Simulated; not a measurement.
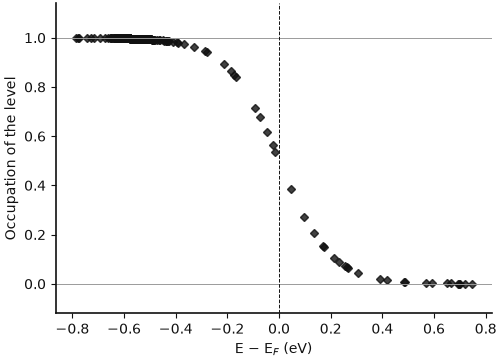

Occupations of the one-electron levels of the k mesh against their energy, from a run on YbPb, space group P4/mmm (No. 123), 2 atoms in the cell, with the program.

Name the smearing function and its width.

Fermi-Dirac smearing with a width of 0.1 eV. The occupations stay between 0 and 1 and have long exponential tails; the slope at the Fermi level is 1/(4 × width).

Cost: the run behind this (2 atoms in its input) took 3.1 s of wall time on one thread of Arm Neoverse V1. The host was shared with other jobs. The program was a development build.
